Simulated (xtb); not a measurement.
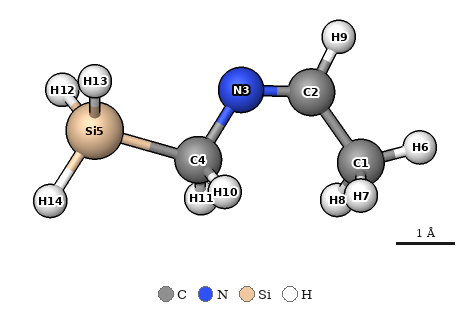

Fig. 1: The structure as given in the input (ball-and-stick view, seen at a tilt; atoms are numbered from 1 in the order of the input). Bond lengths as drawn: C–C 1.50 Å, C–H 1.09 to 1.10 Å, C–N 1.26 to 1.44 Å, C–Si 1.91 Å and H–Si 1.46 to 1.47 Å.

C3H9NSi: energy and gradient calculation

- system: C3H9NSi
- method: GFN-FF (xtb 6.7.1)

The geometry comes from this level: GFN2-xTB.

What the program printed:
```
* xtb version 6.7.1
   ID    Z sym.   atoms
    1    6 C      1, 2, 4
    2    7 N      3
    3   14 Si     5
    4    1 H      6-14

           -------------------------------------------------
          |                Calculation Setup                |
           -------------------------------------------------

          program call               : xtb in.coord --grad --gfnff -P 1
          coordinate file            : in.coord
          omp threads                :                     1

          ==================== Thresholds ====================
          CN  :   150.00000
          rep :   500.00000
          disp:  2500.00000
          HB1 :   250.00000
          HB2 :   450.00000

          Pauling EN used:
          Z : 1  EN :  2.20
          Z : 6  EN :  2.55
          Z : 7  EN :  3.04
          Z :14  EN :  1.90
          electric field strengths (au): 0.000

           -------------------------------------------------
          |           Force Field Initialization            |
           -------------------------------------------------

          distances ...
          ----------------------------------------
          generating topology and atomic info file ...
          pair mat ...
          computing topology distances matrix with Floyd-Warshall algo ...
          making topology EEQ charges ...
          #fragments for EEQ constrain: 1
          ----------------------------------------
          generating topology and atomic info file ...
          pair mat ...
          computing topology distances matrix with Floyd-Warshall algo ...
          making topology EEQ charges ...
          #fragments for EEQ constrain: 1
          rings ...
          # BATM   64
          # H in HB   4

  atom   neighbors  erfCN metchar sp-hybrid imet pi  qest     coordinates
    1  C       4    3.49   0.00         3    0    0  -0.054   -3.372519    2.443548    1.009775
    2  C       3    2.81   0.00         2    0    1   0.024   -1.102693    1.487876    2.411876
    3  N       2    1.96   0.00         2    0    1  -0.252    0.645549    0.125856    1.562104
    4  C       4    3.50   0.00         3    0    0   0.010    0.636233   -0.713920   -1.034247
    5  Si      4    3.48   0.05         3    0    0   0.053    3.567482   -2.753766   -1.511611
    6  H       1    0.97   0.00         0    0    0   0.035   -4.560438    3.605881    2.211754
    7  H       1    0.97   0.00         0    0    0   0.035   -2.769072    3.546827   -0.624195
    8  H       1    0.97   0.00         0    0    0   0.035   -4.474248    0.852229    0.298992
    9  H       1    0.97   0.00         0    0    0   0.036   -0.935414    2.023727    4.385355
   10  H       1    0.97   0.00         0    0    0   0.031    0.623477    0.919219   -2.309963
   11  H       1    0.97   0.00         0    0    0   0.031   -1.105698   -1.759845   -1.444261
   12  H       1    0.96   0.01         0    0    0   0.005    3.440095   -4.923209    0.191939
   13  H       1    0.96   0.01         0    0    0   0.005    5.814064   -1.231799   -1.000723
   14  H       1    0.96   0.01         0    0    0   0.005    3.593182   -3.622624   -4.146815

          #atoms :   14
          #bonds :   13
          #angl  :   22
          #tors  :   21
          #nmol  :   1
          #optfrag :   1
           -------------------------------------------------
          |                   G F N - F F                   |
          |          A general generic force-field          |
          |                  Version 1.0.3                  |
           -------------------------------------------------
          Number of HB bonds (bound hydrogen)     30
          Number of HB bonds (unbound hydrogen)   42
          Number of XB bonds                      0

 E+G (total)                   0 d,  0 h,  0 min,  0.000 sec
 distance/D3 list               ...        0 min,  0.000 sec (  0.783%)
 non bonded repulsion           ...        0 min,  0.000 sec ( 13.884%)
 dCN                            ...        0 min,  0.000 sec (  4.340%)
 EEQ energy and q               ...        0 min,  0.000 sec ( 11.730%)
 D3                             ...        0 min,  0.000 sec ( 13.710%)
 EEQ gradient                   ...        0 min,  0.000 sec (  2.341%)
 bonds                          ...        0 min,  0.000 sec (  8.929%)
 bend and torsion               ...        0 min,  0.000 sec ( 12.090%)
 bonded ATM                     ...        0 min,  0.000 sec (  6.559%)
 HB/XB (incl list setup)        ...        0 min,  0.000 sec ( 17.957%)

         :::::::::::::::::::::::::::::::::::::::::::::::::::::
         ::                     SUMMARY                     ::
         :::::::::::::::::::::::::::::::::::::::::::::::::::::
         :: total energy              -2.000160650163 Eh    ::
         :: gradient norm              0.058019066251 Eh/a0 ::
         ::.................................................::
         :: bond energy               -2.088458792805 Eh    ::
         :: angle energy               0.019583681565 Eh    ::
         :: torsion energy             0.000566350145 Eh    ::
         :: repulsion energy           0.094880018455 Eh    ::
         :: electrostat energy        -0.019903039292 Eh    ::
         :: dispersion energy         -0.006721597780 Eh    ::
         :: HB energy                 -0.000000000074 Eh    ::
         :: XB energy                  0.000000000000 Eh    ::
         :: bonded atm energy         -0.000107270376 Eh    ::
         :: external energy            0.000000000000 Eh    ::
         :: add. restraining           0.000000000000 Eh    ::
         :: total charge               0.000000000000 e     ::
         :::::::::::::::::::::::::::::::::::::::::::::::::::::

           -------------------------------------------------
          |                Property Printout                |
           -------------------------------------------------

molecular dipole:
                 x           y           z       tot (Debye)
 q only:       -0.186      -0.024      -0.416       1.161

           -------------------------------------------------
          | TOTAL ENERGY               -2.000160650163 Eh   |
          | GRADIENT NORM               0.058019066251 Eh/α |
           -------------------------------------------------
########################################################################
[WARNING] Runtime exception occurred
-1- gfnff_setup: Could not read topology file.
########################################################################

------------------------------------------------------------------------
------------------------------------------------------------------------
 total:
 *  cpu-time:     0 d,  0 h,  0 min,  0.002 sec
 * ratio c/w:     0.999 speedup
 SCF:
 *  cpu-time:     0 d,  0 h,  0 min,  0.000 sec
 * ratio c/w:     0.995 speedup
```

Standard error:
```
normal termination of xtb
```

The run was set up as follows.

Input file (in.coord):
```
$coord angs
    -1.7846600     1.2930700     0.5343500  C
    -0.5835200     0.7873500     1.2763100  C
     0.3416100     0.0666000     0.8266300  N
     0.3366800    -0.3777900    -0.5473000  C
     1.8878300    -1.4572300    -0.7999100  Si
    -2.4132800     1.9081500     1.1704100  H
    -1.4653300     1.8769000    -0.3303100  H
    -2.3676700     0.4509800     0.1582200  H
    -0.4950000     1.0709100     2.3206300  H
     0.3299300     0.4864300    -1.2223800  H
    -0.5851100    -0.9312700    -0.7642700  H
     1.8204200    -2.6052500     0.1015700  H
     3.0766700    -0.6518400    -0.5295600  H
     1.9014300    -1.9170100    -2.1944000  H
$end
```

Run as:
```bash
xtb in.coord --grad --gfnff -P 1 > in.out
```

Results in brief:

```json
{"quantity": "outcome", "value": "converged"}
{"quantity": "total energy", "value": "−2.000161 hartree"}
{"quantity": "dispersion energy", "value": "−0.006722 hartree"}
{"quantity": "largest force", "value": "2.006 eV/Å"}
{"quantity": "dipole moment", "value": "1.16 D"}
{"quantity": "hardware", "value": "1 thread of Intel Xeon (Sapphire Rapids), 16 GiB of memory available, shared host"}
{"quantity": "peak memory", "value": "0.07 GiB"}
```
